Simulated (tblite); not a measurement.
**C6H4F2: frequency calculation**

System: C6H4F2.
Method: GFN2-xTB, R-SCC (tblite 0.8.0).

The geometry was optimised with GFN2-xTB.

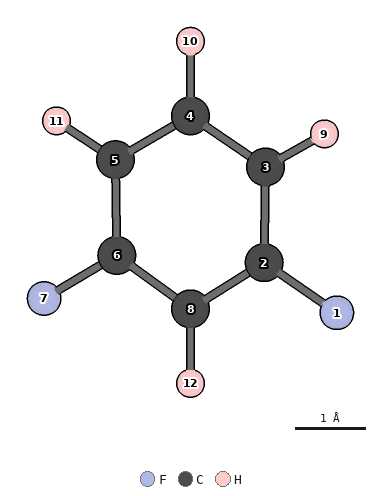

Figure 1. The structure as given in the input (ball-and-stick view, seen at a tilt; atoms are numbered from 1 in the order of the input). Bond lengths as drawn: C–C 1.38 Å, C–F 1.35 Å and C–H 1.08 Å.

### The input (xtb_job.py)
```python
import json
import numpy as np
from tblite.interface import Calculator
from tblite.interface import symbols_to_numbers
from ase.data import atomic_masses

symbols = list(map(str, np.loadtxt("input.xyz", skiprows=2, usecols=0, dtype=str, ndmin=1)))
numbers = np.array(symbols_to_numbers(symbols))
positions = np.loadtxt("input.xyz", skiprows=2, usecols=(1, 2, 3), ndmin=2) / 0.52917721

calculator = Calculator("GFN2-xTB", numbers, positions, charge=0, uhf=0)
calculator.set("verbosity", 0)
calculator.set("accuracy", 0.01)
sp = calculator.singlepoint()
h = 0.005  # bohr
n = positions.size
H, D = np.zeros((n, n)), np.zeros((n, 3))
for a in range(n):
    g, d = [], []
    for sign in (1, -1):
        x = positions.ravel().copy()
        x[a] += sign * h
        calculator.update(x.reshape(-1, 3))
        y = calculator.singlepoint()
        g.append(y.get('gradient').ravel())
        d.append(y.get('dipole'))
    H[a], D[a] = (g[0] - g[1]) / (2 * h), (d[0] - d[1]) / (2 * h)
mass = np.repeat(atomic_masses[numbers], 3)
H = (H + H.T) / 2 / np.sqrt(np.outer(mass, mass))
# project out translations and rotations
com = positions - atomic_masses[numbers] @ positions / atomic_masses[numbers].sum()
T = [np.tile(v, len(numbers)) for v in np.eye(3)] + [np.cross(com, v).ravel() for v in np.eye(3)]
U, sv, _ = np.linalg.svd((np.array(T) * np.sqrt(mass)).T)
Q = U[:, (sv > 1e-3 * sv.max()).sum():]
w, V = np.linalg.eigh(Q.T @ H @ Q)
freq = np.sign(w) * np.sqrt(np.abs(w)) * 5140.487
inten = (((Q @ V).T / np.sqrt(mass)) @ D) ** 2
inten = inten.sum(axis=1) * 974.88
print(f"E = {sp.get('energy'):.8f} Eh, max gradient {np.abs(sp.get('gradient')).max():.2e} Eh/bohr")
print("mode   frequency/cm^-1   IR/(km/mol)")
for i, (v, s) in enumerate(zip(freq, inten), 1):
    print(f"{i:4d} {v:14.2f} {s:14.3f}")
zpe = freq[freq > 0].sum() / 2 / 219474.63
print(f"imaginary modes: {(freq < -10).sum()}, zero-point energy {zpe:.6f} Eh = {zpe * 627.5095:.4f} kcal/mol")
out = {k: np.asarray(sp.get(k)).tolist() for k in ("energy", "gradient", "charges", "dipole", "orbital-energies", "orbital-occupations")}
out.update(symbols=symbols, positions=(positions * 0.529177210903).tolist(), frequencies=freq.tolist(), intensities=inten.tolist(), zpe=zpe)
json.dump(out, open("results.json", "w"))
```

### File input.xyz
```
12

F      0.626563    -1.620547     2.064992
C      0.322888    -0.809234     1.035593
C      1.299159     0.030904     0.529884
C      0.979112     0.862677    -0.529513
C     -0.293892     0.854851    -1.073605
C     -1.241462    -0.000097    -0.538875
F     -2.480827    -0.013384    -1.062260
C     -0.959553    -0.845394     0.518936
H      2.285742     0.025757     0.964168
H      1.729170     1.523376    -0.935081
H     -0.558250     1.496465    -1.898533
H     -1.708650    -1.505365     0.924305
```

Machine: 1 thread of Intel Xeon @ 2.50GHz (Skylake/Cascade Lake), 189 GiB of memory available, shared host.

Command:
```bash
python xtb_job.py
```

### Log
```
E = -24.33822211 Eh, max gradient 2.81e-05 Eh/bohr
mode   frequency/cm^-1   IR/(km/mol)
   1         217.41          5.471
   2         227.29          0.000
   3         306.35          8.797
   4         419.68          0.174
   5         439.87          3.463
   6         476.53          4.001
   7         495.58          3.577
   8         562.85          0.000
   9         640.21          0.167
  10         725.09         12.810
  11         798.75         77.191
  12         869.62          5.383
  13         887.44          0.000
  14         923.77          0.036
  15         965.69        105.640
  16         993.82          4.708
  17        1103.53          1.354
  18        1112.48         89.957
  19        1170.47         10.326
  20        1238.16         13.917
  21        1270.02         80.983
  22        1325.21          0.138
  23        1441.02          9.090
  24        1465.24        111.212
  25        1596.42        103.888
  26        1596.48         44.622
  27        3101.09          7.770
  28        3117.05          9.611
  29        3120.34          6.100
  30        3127.06          0.825
imaginary modes: 0, zero-point energy 0.081409 Eh = 51.0851 kcal/mol
```

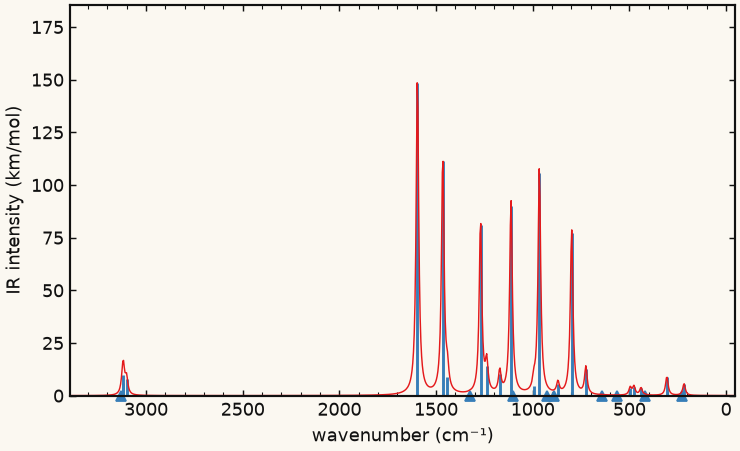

Figure 2. Harmonic infrared spectrum, unscaled: sticks (degenerate modes added up, dark ones marked on the axis) with a Lorentzian envelope of 16 cm⁻¹ full width, scaled to the tallest stick. 30 modes from 217 to 3127 cm⁻¹, none imaginary. The strongest line is at 1596 cm⁻¹ (149 km/mol).

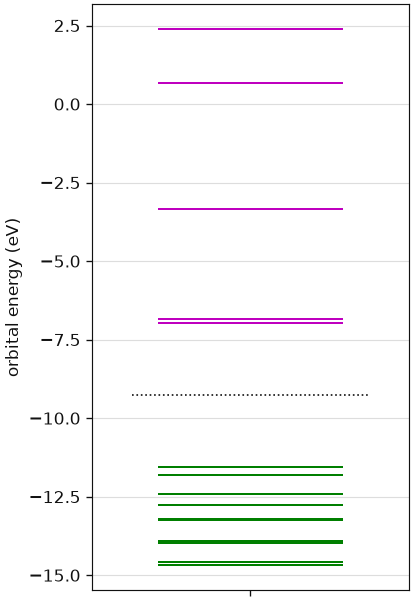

Figure 3. Orbital energies near the frontier; the dotted line parts filled from empty levels, and levels within 0.02 eV of each other stand side by side. Highest filled −11.56 eV, lowest empty −6.98 eV, 4.58 eV apart.

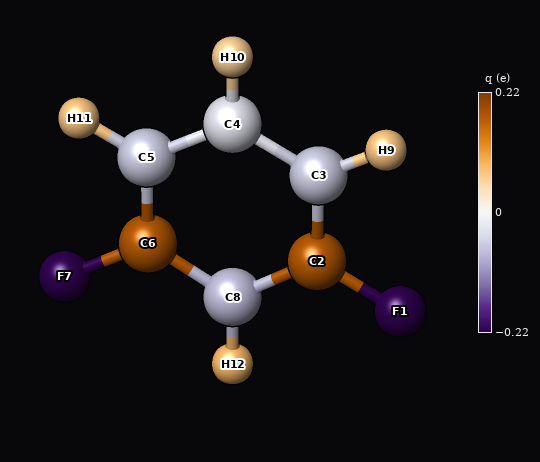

Figure 4. Mulliken charges, as the colour of each atom (ball-and-stick view, seen at a tilt; atoms are numbered from 1 in the order of the input). By element: F −0.21, C −0.07 to +0.17 and H +0.06 to +0.08 e.

### Results in brief

| quantity | value |
| --- | --- |
| outcome | converged |
| total energy | −24.338222 hartree |
| basis functions | 36 |
| largest force | 0.002 eV/Å |
| HOMO | −11.56 eV |
| LUMO | −6.98 eV |
| zero-point energy | 0.081409 hartree |
| dipole moment | 2.15 D |
| wavenumbers, lowest and highest | 217 and 3127 cm⁻¹ |
| wall time | 1.8 s |
| peak memory | 0.068 GiB |
